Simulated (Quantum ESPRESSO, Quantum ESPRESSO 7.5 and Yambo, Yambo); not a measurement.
**Quasiparticle gap of SnS2 (1T monolayer) in Yambo**

Aim: the G0W0 gap of SnS2 (1T monolayer) on PBE, step by step.

Method: PBE and many-body steps on it, plane waves, in Quantum ESPRESSO 7.5 and Yambo 5.3.0.

**1. Starting point**

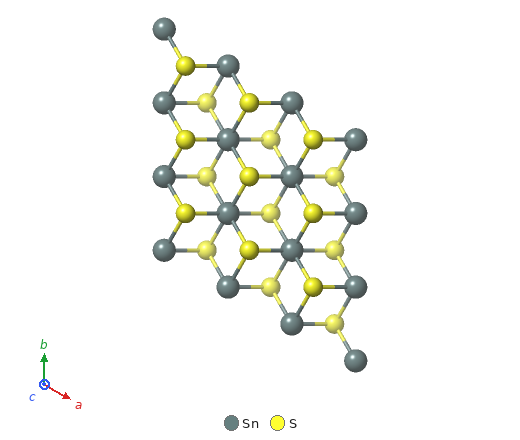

Start, viewed from above; tin teal, sulfur yellow. 3×3×1 cells are drawn. Some periodic images of atoms are drawn too.

The cell holds 3 atoms: 1 Sn and 2 S. Cell: a = 3.705 Å, b = 3.705 Å, c = 15.000 Å, α = 90.0°, β = 90.0°, γ = 120.0°. Vacuum lies along c.

The structure was relaxed with PBE. The runs that relaxed it are not among those shown.

**2. Ground state**

This step: Quantum ESPRESSO 7.5; DFT, PBE, plane waves, norm-conserving pseudopotentials.

The ground-state density comes first.

pw.in

```
&control
  calculation = 'scf'
  prefix = 'x'
  outdir = 'o'
  pseudo_dir = 'pseudo'
/
&system
  ibrav = 0
  nat = 3
  ntyp = 2
  ecutwfc = 84.0
  nbnd = 22
  force_symmorphic = .true.
/
&electrons
  conv_thr = 1e-10
  electron_maxstep = 80
  mixing_beta = 0.5
/
ATOMIC_SPECIES
  Sn 118.71 Sn.upf
  S 32.06 S.upf
CELL_PARAMETERS angstrom
  3.7049653777 0.0000000001 0.0000000000
  -1.8524826889 3.2085941372 0.0000000000
  0.0000000000 0.0000000000 15.0000000000
ATOMIC_POSITIONS crystal
  Sn 0.0000000000 0.0000000000 0.5000000000
  S 0.3333333333 0.6666666667 0.5986856626
  S 0.6666666667 0.3333333333 0.4013143374
K_POINTS automatic
  9 9 1 0 0 0
```

Started as:

```
OMP_NUM_THREADS=1 mpirun -n 8 pw.x -nk 8 -in pw.in > pw.out
```

The program printed:

```text
Program PWSCF v.7.5 starts

     This program is part of the open-source Quantum ESPRESSO suite
     for quantum simulation of materials; please cite
         "P. Giannozzi et al., J. Phys.:Condens. Matter 21 395502 (2009);
         "P. Giannozzi et al., J. Phys.:Condens. Matter 29 465901 (2017);
         "P. Giannozzi et al., J. Chem. Phys. 152 154105 (2020);
     in publications or presentations arising from this work. More details at
     Message from routine setup:
     using ibrav=0 with symmetry is DISCOURAGED, use correct ibrav instead

     G-vector sticks info

     bravais-lattice index     =            0
     lattice parameter (alat)  =       7.0014  a.u.
     unit-cell volume          =    1203.3357 (a.u.)^3
     number of atoms/cell      =            3
     number of atomic types    =            2
     number of electrons       =        34.00
     number of Kohn-Sham states=           22
     kinetic-energy cutoff     =      84.0000  Ry
     charge density cutoff     =     336.0000  Ry
     scf convergence threshold =      1.0E-10
     mixing beta               =       0.5000
     number of iterations used =            8  plain     mixing
     Exchange-correlation= PBE
                           (   1   4   3   4   0   0   0)

     celldm(1)=   7.001370  celldm(2)=   0.000000  celldm(3)=   0.000000
     celldm(4)=   0.000000  celldm(5)=   0.000000  celldm(6)=   0.000000

     crystal axes: (cart. coord. in units of alat)
               a(1) = (   1.000000   0.000000   0.000000 )
               a(2) = (  -0.500000   0.866025   0.000000 )
               a(3) = (   0.000000   0.000000   4.048621 )

     reciprocal axes: (cart. coord. in units 2 pi/alat)
               b(1) = (  1.000000  0.577350 -0.000000 )
               b(2) = ( -0.000000  1.154701  0.000000 )
               b(3) = (  0.000000 -0.000000  0.246998 )
     Pseudo is Norm-conserving + core correction, Zval = 22.0
     Generated using ONCVPSP code by D. R. Hamann
     Using radial grid of 1628 points,  6 beta functions with:
     Pseudo is Norm-conserving + core correction, Zval =  6.0
     Generated using ONCVPSP code by D. R. Hamann
     Using radial grid of 1146 points,  6 beta functions with:
     Sn               22.00   118.71000     Sn( 1.00)
     S                 6.00    32.06000     S ( 1.00)

     12 Sym. Ops., with inversion, found

   Cartesian axes

     site n.     atom                  positions (alat units)
         1        Sn     tau(   1) = (   0.0000000   0.0000000   2.0243104  )
         2        S      tau(   2) = (  -0.0000000   0.5773503   2.4238512  )
         3        S      tau(   3) = (   0.5000000   0.2886751   1.6247696  )

     number of k points=    12
                       cart. coord. in units 2pi/alat
        k(    1) = (   0.0000000   0.0000000   0.0000000), wk =   0.0246914
        k(    2) = (  -0.0000000   0.1283001   0.0000000), wk =   0.1481481
        k(    3) = (  -0.0000000   0.2566001   0.0000000), wk =   0.1481481
        k(    4) = (  -0.0000000   0.3849002   0.0000000), wk =   0.1481481
        k(    5) = (  -0.0000000   0.5132002   0.0000000), wk =   0.1481481
        k(    6) = (   0.1111111   0.1924501   0.0000000), wk =   0.1481481
        k(    7) = (   0.1111111   0.3207501   0.0000000), wk =   0.2962963
        k(    8) = (   0.1111111   0.4490502   0.0000000), wk =   0.2962963
        k(    9) = (   0.1111111   0.5773503   0.0000000), wk =   0.1481481
        k(   10) = (   0.2222222   0.3849002   0.0000000), wk =   0.1481481
        k(   11) = (   0.2222222   0.5132002   0.0000000), wk =   0.2962963
        k(   12) = (   0.3333333   0.5773503   0.0000000), wk =   0.0493827

     Dense  grid:   125187 G-vectors     FFT dimensions: (  45,  45, 180)

     Initial potential from superposition of free atoms

     starting charge      33.9984, renormalised to      34.0000
     Starting wfcs are   21 randomized atomic wfcs +    1 random wfcs

     per-process dynamical memory:    97.5 Mb

     Self-consistent Calculation

     iteration #  1     ecut=    84.00 Ry     beta= 0.50

     Threshold (ethr) on eigenvalues was too large:
     Diagonalizing with lowered threshold

     total energy              =    -487.33430169 Ry
     estimated scf accuracy    <       0.13701229 Ry

     iteration #  2     ecut=    84.00 Ry     beta= 0.50

     total energy              =    -487.36248282 Ry
     estimated scf accuracy    <       0.03143108 Ry

     iteration #  3     ecut=    84.00 Ry     beta= 0.50

     total energy              =    -487.36932543 Ry
     estimated scf accuracy    <       0.00343174 Ry

     iteration #  4     ecut=    84.00 Ry     beta= 0.50

     total energy              =    -487.36970032 Ry
     estimated scf accuracy    <       0.00038707 Ry

     iteration #  5     ecut=    84.00 Ry     beta= 0.50

     total energy              =    -487.36971682 Ry
     estimated scf accuracy    <       0.00001526 Ry

     iteration #  6     ecut=    84.00 Ry     beta= 0.50

     total energy              =    -487.36972084 Ry
     estimated scf accuracy    <       0.00000101 Ry

     iteration #  7     ecut=    84.00 Ry     beta= 0.50

     total energy              =    -487.36972109 Ry
     estimated scf accuracy    <       0.00000008 Ry

     iteration #  8     ecut=    84.00 Ry     beta= 0.50

     total energy              =    -487.36972110 Ry
     estimated scf accuracy    <       0.00000003 Ry

     iteration #  9     ecut=    84.00 Ry     beta= 0.50

     total energy              =    -487.36972111 Ry
     estimated scf accuracy    <          6.1E-10 Ry

     iteration # 10     ecut=    84.00 Ry     beta= 0.50

     total energy              =    -487.36972111 Ry
     estimated scf accuracy    <          2.3E-10 Ry

     iteration # 11     ecut=    84.00 Ry     beta= 0.50

     End of self-consistent calculation

          k = 0.0000 0.0000 0.0000 ( 15641 PWs)   bands (ev):

  -130.2407 -86.0157 -86.0157 -86.0130 -22.2291 -22.2291 -22.1961 -22.1729
   -22.1729 -14.6974 -13.0124  -6.2774  -2.2021  -1.9342  -1.9342  -1.5747
    -1.5747   0.8249   2.3262   3.9262   3.9262   4.8757

          k =-0.0000 0.1283 0.0000 ( 15663 PWs)   bands (ev):

  -130.2408 -86.0157 -86.0157 -86.0129 -22.2354 -22.2229 -22.1915 -22.1771
   -22.1727 -14.5677 -12.9217  -6.3248  -2.8190  -2.2879  -2.1446  -2.0462
    -1.4791   1.2564   2.9110   3.8010   4.2076   5.1554

          k =-0.0000 0.2566 0.0000 ( 15634 PWs)   bands (ev):

  -130.2407 -86.0159 -86.0157 -86.0129 -22.2537 -22.2094 -22.1895 -22.1753
   -22.1690 -14.1930 -12.6901  -6.6175  -4.1052  -2.9058  -2.8521  -2.0186
    -1.5042   1.2009   3.3362   4.5912   4.7617   5.4450

          k =-0.0000 0.3849 0.0000 ( 15634 PWs)   bands (ev):

     [... further k-points ...]

     highest occupied, lowest unoccupied level (ev):    -1.4791    0.1481

!    total energy              =    -487.36972111 Ry
     estimated scf accuracy    <          9.2E-11 Ry

     The total energy is the sum of the following terms:
     one-electron contribution =   -1257.90750151 Ry
     hartree contribution      =     619.66934577 Ry
     xc contribution           =     -66.73088907 Ry
     ewald contribution        =     217.59932370 Ry

     convergence has been achieved in  11 iterations

     XML data file, charge density, pseudopotentials, collected wavefunctions

=------------------------------------------------------------------------------=
   JOB DONE.
=------------------------------------------------------------------------------=
```

The job ended after 12 s (8 MPI ranks of Intel Xeon 6975P-C (Granite Rapids), shared host; peak memory 1.2 GiB; 93 s of CPU time).

This step gave:

```
total energy               : -6631.0029 eV
gap                        : 1.627 eV
k of the valence top       : 0, 0.1111, 0
k of the conduction bottom : 0, 0.4444, 0
least direct gap           : 1.844 eV
```

The gap is indirect, with the least direct gap 0.22 eV higher.

**3. Bands along the symmetry lines**

The cheap functional maps the bands first; the places of the edges decide which points the dearer methods must see.

pw.in

```
&control
  calculation = 'bands'
  prefix = 'x'
  outdir = 'o'
  pseudo_dir = 'pseudo'
/
&system
  ibrav = 0
  nat = 3
  ntyp = 2
  ecutwfc = 84.0
  nbnd = 23
  force_symmorphic = .true.
/
&electrons
  conv_thr = 1e-9
  electron_maxstep = 80
  diago_full_acc = .true.
  diago_thr_init = 5e-6
/
ATOMIC_SPECIES
  Sn 118.71 Sn.upf
  S 32.06 S.upf
CELL_PARAMETERS angstrom
  3.7049653777 0.0000000001 0.0000000000
  -1.8524826889 3.2085941372 0.0000000000
  0.0000000000 0.0000000000 15.0000000000
ATOMIC_POSITIONS crystal
  Sn 0.0000000000 0.0000000000 0.5000000000
  S 0.3333333333 0.6666666667 0.5986856626
  S 0.6666666667 0.3333333333 0.4013143374
K_POINTS crystal
  25
  0.00000000 0.00000000 0.00000000 1
  0.06250000 0.00000000 0.00000000 1
  0.12500000 0.00000000 0.00000000 1
  0.18750000 0.00000000 0.00000000 1
  0.25000000 0.00000000 0.00000000 1
  0.31250000 0.00000000 0.00000000 1
  0.37500000 0.00000000 0.00000000 1
  0.43750000 0.00000000 0.00000000 1
  0.50000000 0.00000000 0.00000000 1
  0.47916667 0.04166667 0.00000000 1
  0.45833333 0.08333333 0.00000000 1
  0.43750000 0.12500000 0.00000000 1
  0.41666666 0.16666666 0.00000000 1
  0.39583333 0.20833333 0.00000000 1
  0.37500000 0.25000000 0.00000000 1
  0.35416666 0.29166666 0.00000000 1
  0.33333333 0.33333333 0.00000000 1
  0.29166666 0.29166666 0.00000000 1
  0.25000000 0.25000000 0.00000000 1
  0.20833333 0.20833333 0.00000000 1
  0.16666666 0.16666666 0.00000000 1
  0.12500000 0.12500000 0.00000000 1
  0.08333333 0.08333333 0.00000000 1
  0.04166667 0.04166667 0.00000000 1
  0.00000000 0.00000000 0.00000000 1
```

The program printed:

```text
[banner, memory and clock lines left out]
Program PWSCF v.7.5 starts

     Atomic positions and unit cell read from directory:
     o/x.save/

     Message from routine setup:
     using ibrav=0 with symmetry is DISCOURAGED, use correct ibrav instead

     G-vector sticks info

     bravais-lattice index     =            0
     lattice parameter (alat)  =       7.0014  a.u.
     unit-cell volume          =    1203.3357 (a.u.)^3
     number of atoms/cell      =            3
     number of atomic types    =            2
     number of electrons       =        34.00
     number of Kohn-Sham states=           23
     kinetic-energy cutoff     =      84.0000  Ry
     charge density cutoff     =     336.0000  Ry
     Exchange-correlation= PBE
                           (   1   4   3   4   0   0   0)

     celldm(1)=   7.001370  celldm(2)=   0.000000  celldm(3)=   0.000000
     celldm(4)=   0.000000  celldm(5)=   0.000000  celldm(6)=   0.000000

     crystal axes: (cart. coord. in units of alat)
               a(1) = (   1.000000   0.000000   0.000000 )
               a(2) = (  -0.500000   0.866025   0.000000 )
               a(3) = (   0.000000   0.000000   4.048621 )

     reciprocal axes: (cart. coord. in units 2 pi/alat)
               b(1) = (  1.000000  0.577350 -0.000000 )
               b(2) = ( -0.000000  1.154701  0.000000 )
               b(3) = (  0.000000 -0.000000  0.246998 )
     Pseudo is Norm-conserving + core correction, Zval = 22.0
     Generated using ONCVPSP code by D. R. Hamann
     Using radial grid of 1628 points,  6 beta functions with:
     Pseudo is Norm-conserving + core correction, Zval =  6.0
     Generated using ONCVPSP code by D. R. Hamann
     Using radial grid of 1146 points,  6 beta functions with:
     Sn               22.00   118.71000     Sn( 1.00)
     S                 6.00    32.06000     S ( 1.00)

     12 Sym. Ops., with inversion, found

   Cartesian axes

     site n.     atom                  positions (alat units)
         1        Sn     tau(   1) = (   0.0000000   0.0000000   2.0243104  )
         2        S      tau(   2) = (  -0.0000000   0.5773503   2.4238512  )
         3        S      tau(   3) = (   0.5000000   0.2886751   1.6247696  )

     number of k points=    25
                       cart. coord. in units 2pi/alat
        k(    1) = (   0.0000000   0.0000000   0.0000000), wk =   0.0800000
        k(    2) = (   0.0625000   0.0360844   0.0000000), wk =   0.0800000
        k(    3) = (   0.1250000   0.0721688   0.0000000), wk =   0.0800000
[...]
[... 13 further rows ...]
        k(   24) = (   0.0416667   0.0721688   0.0000000), wk =   0.0800000
        k(   25) = (   0.0000000   0.0000000   0.0000000), wk =   0.0800000

     Dense  grid:   125187 G-vectors     FFT dimensions: (  45,  45, 180)

     The potential is recalculated from file :
     o/x.save/charge-density

     Starting wfcs are   21 randomized atomic wfcs +    2 random wfcs

     Band Structure Calculation

     End of band structure calculation

          k = 0.0000 0.0000 0.0000 ( 15641 PWs)   bands (ev):

  -130.2408 -86.0158 -86.0158 -86.0130 -22.2292 -22.2292 -22.1962 -22.1730
   -22.1730 -14.6974 -13.0124  -6.2774  -2.2021  -1.9343  -1.9343  -1.5747
    -1.5747   0.8248   2.3261   3.9261   3.9261   4.8757   5.2000

          k = 0.0625 0.0361 0.0000 ( 15649 PWs)   bands (ev):

  -130.2408 -86.0158 -86.0158 -86.0130 -22.2312 -22.2272 -22.1947 -22.1743
[...]
-1.5212   1.0121   2.5643   3.8294   4.0212   4.9802   5.2291

          k = 0.1250 0.0722 0.0000 ( 15665 PWs)   bands (ev):

[...]
-1.4733   1.3086   2.9922   3.8455   4.2732   5.2071   5.3327

[...]
k = 0.0417 0.0722 0.0000 ( 15655 PWs)   bands (ev):

[...]
-1.5581   1.0627   2.6356   3.7999   4.0580   5.0114   5.2388

          k = 0.0000 0.0000 0.0000 ( 15641 PWs)   bands (ev):

  -130.2408 -86.0158 -86.0158 -86.0130 -22.2292 -22.2292 -22.1962 -22.1730
   -22.1730 -14.6974 -13.0124  -6.2774  -2.2021  -1.9343  -1.9343  -1.5747
    -1.5747   0.8248   2.3261   3.9261   3.9261   4.8757   5.2000

     XML data file, pseudopotentials, collected wavefunctions
```

Wall time 6.4 s (8 MPI ranks); peak memory 1 GiB.

Numbers from this step:

```
gap                        : 1.564 eV
k of the valence top       : 0.125, 0, 0
k of the conduction bottom : 0.5, 0, 0
least direct gap           : 1.797 eV
```

The gap is 1.564 eV, −0.064 eV from the run before at this level.

The electronic bands at the labelled points (eV, zero at the top of the highest filled band):

```
point  band 14  band 15  band 16  band 17  band 18  band 19  band 20  band 21
    Γ    -0.46    -0.46    -0.10    -0.10     2.30     3.80     5.40     5.40
    M    -2.16    -1.90    -0.43    -0.23     1.56     4.80     6.41     6.43
    K    -3.41    -2.99    -0.56    -0.56     2.64     6.18     6.18     7.45
    Γ    -0.46    -0.46    -0.10    -0.10     2.30     3.80     5.40     5.40
```

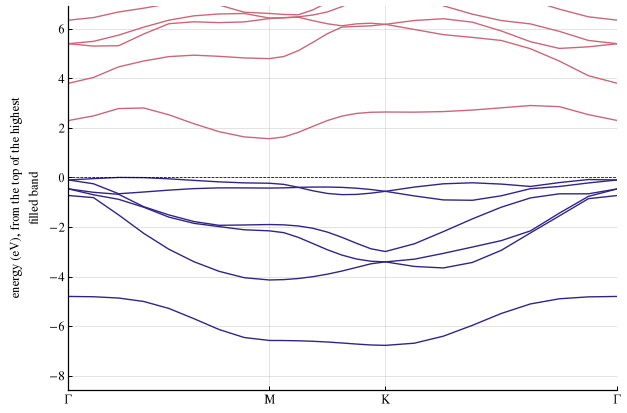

Electronic bands along the path; lines of filled and empty bands in two colours.

**4. Empty states on the mesh, 6×6×1 mesh, 100 bands**

The sums over transitions need many empty states on a uniform mesh; this step solves for them.

pw.in

```
&control
  calculation = 'nscf'
  prefix = 'x'
  outdir = 'o'
  pseudo_dir = 'pseudo'
/
&system
  ibrav = 0
  nat = 3
  ntyp = 2
  ecutwfc = 84.0
  nbnd = 100
  force_symmorphic = .true.
/
&electrons
  conv_thr = 1e-9
  electron_maxstep = 80
  diago_full_acc = .true.
  diago_thr_init = 5e-6
/
ATOMIC_SPECIES
  Sn 118.71 Sn.upf
  S 32.06 S.upf
CELL_PARAMETERS angstrom
  3.7049653777 0.0000000001 0.0000000000
  -1.8524826889 3.2085941372 0.0000000000
  0.0000000000 0.0000000000 15.0000000000
ATOMIC_POSITIONS crystal
  Sn 0.0000000000 0.0000000000 0.5000000000
  S 0.3333333333 0.6666666667 0.5986856626
  S 0.6666666667 0.3333333333 0.4013143374
K_POINTS automatic
  6 6 1 0 0 0
```

Started as:

```
OMP_NUM_THREADS=1 mpirun -n 8 pw.x -nk 4 -in pw.in > pw.out
```

The program printed:

```text
[banner, memory and clock lines left out]
Program PWSCF v.7.5 starts

     Atomic positions and unit cell read from directory:
     o/x.save/

     Message from routine setup:
     using ibrav=0 with symmetry is DISCOURAGED, use correct ibrav instead

     bravais-lattice index     =            0
     lattice parameter (alat)  =       7.0014  a.u.
     unit-cell volume          =    1203.3357 (a.u.)^3
     number of atoms/cell      =            3
     number of atomic types    =            2
     number of electrons       =        34.00
     number of Kohn-Sham states=          100
     kinetic-energy cutoff     =      84.0000  Ry
     charge density cutoff     =     336.0000  Ry
     Exchange-correlation= PBE
                           (   1   4   3   4   0   0   0)

     celldm(1)=   7.001370  celldm(2)=   0.000000  celldm(3)=   0.000000
     celldm(4)=   0.000000  celldm(5)=   0.000000  celldm(6)=   0.000000

     crystal axes: (cart. coord. in units of alat)
               a(1) = (   1.000000   0.000000   0.000000 )
               a(2) = (  -0.500000   0.866025   0.000000 )
               a(3) = (   0.000000   0.000000   4.048621 )

     reciprocal axes: (cart. coord. in units 2 pi/alat)
               b(1) = (  1.000000  0.577350 -0.000000 )
               b(2) = ( -0.000000  1.154701  0.000000 )
               b(3) = (  0.000000 -0.000000  0.246998 )
     Pseudo is Norm-conserving + core correction, Zval = 22.0
     Generated using ONCVPSP code by D. R. Hamann
     Using radial grid of 1628 points,  6 beta functions with:
     Pseudo is Norm-conserving + core correction, Zval =  6.0
     Generated using ONCVPSP code by D. R. Hamann
     Using radial grid of 1146 points,  6 beta functions with:
     Sn               22.00   118.71000     Sn( 1.00)
     S                 6.00    32.06000     S ( 1.00)

     12 Sym. Ops., with inversion, found

   Cartesian axes

     site n.     atom                  positions (alat units)
         1        Sn     tau(   1) = (   0.0000000   0.0000000   2.0243104  )
         2        S      tau(   2) = (  -0.0000000   0.5773503   2.4238512  )
         3        S      tau(   3) = (   0.5000000   0.2886751   1.6247696  )

     number of k points=     7
                       cart. coord. in units 2pi/alat
        k(    1) = (   0.0000000   0.0000000   0.0000000), wk =   0.0555556
        k(    2) = (  -0.0000000   0.1924501   0.0000000), wk =   0.3333333
        k(    3) = (  -0.0000000   0.3849002   0.0000000), wk =   0.3333333
        k(    4) = (   0.0000000  -0.5773503   0.0000000), wk =   0.1666667
        k(    5) = (   0.1666667   0.2886751   0.0000000), wk =   0.3333333
        k(    6) = (   0.1666667   0.4811252   0.0000000), wk =   0.6666667
        k(    7) = (   0.3333333   0.5773503   0.0000000), wk =   0.1111111

     Dense  grid:   125187 G-vectors     FFT dimensions: (  45,  45, 180)

     The potential is recalculated from file :
     o/x.save/charge-density

     Starting wfcs are   21 randomized atomic wfcs +   79 random wfcs

     Band Structure Calculation

     End of band structure calculation

          k = 0.0000 0.0000 0.0000 ( 15641 PWs)   bands (ev):

  -130.2408 -86.0158 -86.0158 -86.0130 -22.2292 -22.2292 -22.1962 -22.1730
   -22.1730 -14.6974 -13.0124  -6.2774  -2.2021  -1.9343  -1.9343  -1.5747
    -1.5747   0.8248   2.3261   3.9261   3.9261   4.8757   5.2000   6.6533
[...]
32.9618  32.9718  32.9718  33.0760

          k =-0.0000 0.1925 0.0000 ( 15646 PWs)   bands (ev):

[...]
32.6701  33.3382  33.8595  34.2946

          k =-0.0000 0.3849 0.0000 ( 15634 PWs)   bands (ev):

[...]
28.5430  29.0192  29.4857  29.5088  30.2677  30.2734  30.7127  30.7939
    31.1760  31.2667  31.8669  32.2465  32.2542  32.6290  33.2187  33.5147
    33.5357  33.7320  33.7390  34.2215

          k = 0.0000-0.5774 0.0000 ( 15632 PWs)   bands (ev):

     [... further k-points ...]

     highest occupied, lowest unoccupied level (ev):    -1.4729    0.0902

     XML data file, pseudopotentials, collected wavefunctions
```

It took 11 s on 8 MPI ranks; peak memory 1.1 GiB; 86 s of CPU time.

Numbers from this step:

* gap: 1.563 eV
* k of the valence top: 0, 0.1667, 0
* k of the conduction bottom: 0, -0.5, 0
* least direct gap: 1.797 eV
* k points computed: 7
* lowest point of the top converged band, above the valence top: 34.55 eV

On this mesh the gap is 1.563 eV.

[end of part 1 of 2]

[Paths, hosts, dates, memory and timing lines, banners, echoed tables and standing remarks are left out of the program output.]

[Logs are printed without paths, hosts, clocks, repeated set-up lines and the standing remarks that a program may print on its own settings, such as how far it seeks lower states.]

[Runs of the session that timed out or met a known fault of the program may be left out.]

[Hosts, paths, dates, database ids (printed as entryN), source tags and the programs' standing remarks are cut or masked in the printed files.]
